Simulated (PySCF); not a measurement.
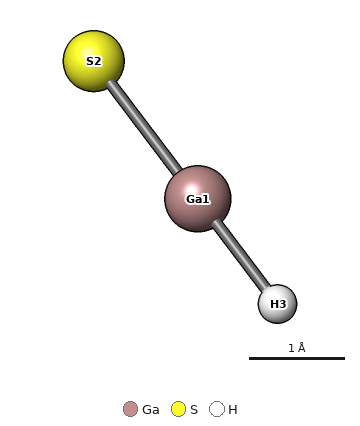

Fig. 1: The structure (ball-and-stick view, seen at an oblique angle; atoms are numbered from 1 in the order of the input). Sticks mark near contacts.

**GaHS: a changed input and its effect**

System: GaHS.
Method of the first run: RKS PBE0-D4/def2-TZVPP, density fitting (PySCF 2.14.0).

The geometry comes from this level: PBE0-D4/def2-TZVP. Text and figures count atoms from 1; the logs count them from 0 in places.

## Input, the first run
```python
import json, numpy as np
from pyscf import gto, scf, dft, mp, cc
EV, BOHR = 27.211386245988, 0.529177210903
mol = gto.M(atom="""
Ga -0.847167 0.526459 -1.103411
S -0.043179 -0.984049 -2.146260
H -1.461721 1.682256 -0.304390
""", basis="def2-tzvpp", charge=0, spin=0, max_memory=8670, verbose=0)
def mean_field(mol, dm=None):
    mf = dft.RKS(mol, xc="pbe0").density_fit()
    mf.conv_tol = 1e-9; mf.grids.level = 4
    mf.kernel(dm0=dm)
    if not mf.converged: mf = mf.newton().run(mf.mo_coeff, mf.mo_occ)
    assert mf.converged
    return mf
def d4(mol):
    from pyscf.dispersion.dftd4 import DFTD4Dispersion
    real = gto.M(atom=[(mol.atom_pure_symbol(i), mol.atom_coord(i)) for i in range(3)], unit='B', charge=mol.charge, spin=None, basis='def2-svp', verbose=0)
    r = DFTD4Dispersion(real, xc="pbe0", atm=True).get_dispersion(grad=True); return r["energy"], r["gradient"]
def energy_and_gradient(mol, dm=None):
    mf = mean_field(mol, dm); e, g = d4(mol)
    return mf, (mf.e_tot + e) * EV, (mf.nuc_grad_method().kernel()[:3] + g) * EV / BOHR
out = {}
mf = mean_field(mol); e = d4(mol)[0]
out.update(energy=(mf.e_tot + e) * EV, converged=True, dispersion=e * EV)
out['s2'] = mf.spin_square()[0]; out['nelec'] = mol.nelec
print(f"Total energy {out['energy']:.6f} eV, <S^2> {out['s2']:.4f}")
json.dump(out, open("out.json", "w"), default=float)
```

Launched with:
```bash
OMP_NUM_THREADS=4 python run.py
```

Hardware: 4 threads of Arm Neoverse V2, 23 GiB of memory available, shared host.

## Output (the first run)
```
Total energy -63219.791202 eV, <S^2> 0.0000
```

The input of the second run differs as follows (lines with − go, lines with + come):
```diff
-    mf = dft.RKS(mol, xc="pbe0").density_fit()
+    mf = dft.RKS(mol, xc="pbe").density_fit()
-    r = DFTD4Dispersion(real, xc="pbe0", atm=True).get_dispersion(grad=True); return r["energy"], r["gradient"]
+    r = DFTD4Dispersion(real, xc="pbe", atm=True).get_dispersion(grad=True); return r["energy"], r["gradient"]
```

What does this change do to the results?

The total energies belong to different models, so their difference says nothing on which is more stable or more accurate. The functional changes from PBE0 to PBE.

## Output (the second run)
```
Total energy -63217.981911 eV, <S^2> 0.0000
```

## The two runs side by side

```tsv
quantity	the first run	the second run
outcome	converged	converged
total energy (hartree)	−2323.284475	−2323.217985
basis functions	104	104
wall time (shared host)	2.5 s	2.8 s
```
